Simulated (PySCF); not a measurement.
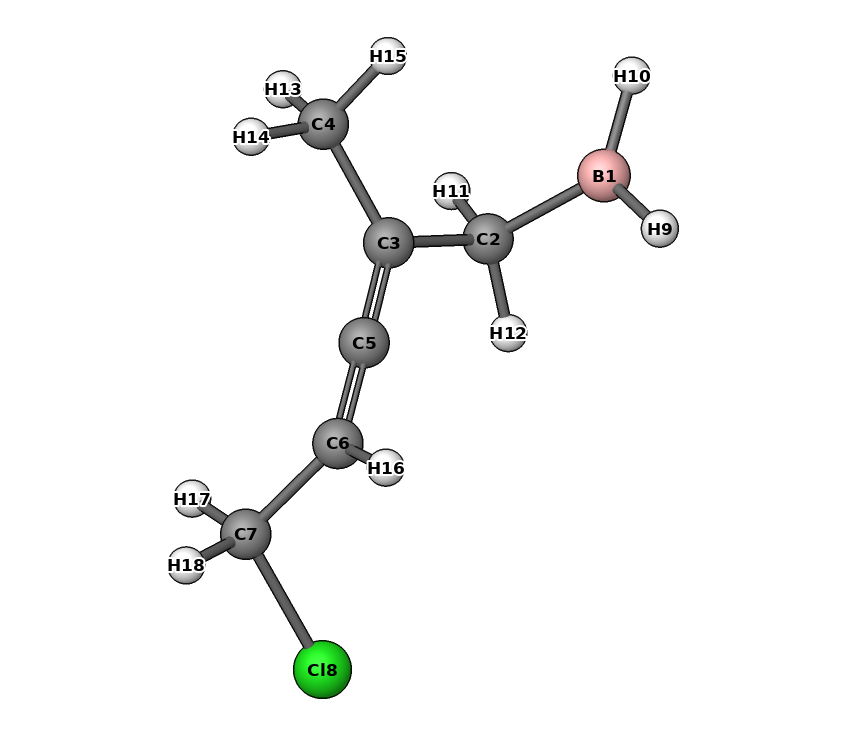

The questions are on isotropic NMR shieldings of the C atoms. Computed geometry: GFN2-xTB optimisation. No frequency run is at hand to confirm it as a minimum. Method: GIAO PBE0/pcSseg-1 NMR shielding, non-relativistic, gas phase (PySCF 2.14.0).

Which C atom is the most shielded (lowest chemical shift)?

Answer. C4 (160.4 ppm).

Which C atom is the least shielded (highest chemical shift)?

Answer. C5 (−31.7 ppm).

How wide is the range of C shifts?

Answer. 192.1 ppm.

Give the isotropic NMR shieldings of the C atoms atom by atom.

```csv
atom,σ (ppm)
C2,149.7
C3,84.8
C4,160.4
C5,−31.7
C6,92.8
C7,135.0
```

The geometry is semi-empirical. Around B such bond lengths and angles can be off by a tenth of an ångström or more and by several degrees, and values that hang on the shape move with them.

Time and hardware: the PBE0/pcSseg-1 NMR shielding run behind this (18 atoms in its input) took 2.1 min of wall time on one thread of Intel Xeon at 2.5 GHz, with a peak memory of 0.85 GiB. The host was shared, so the time is rough.
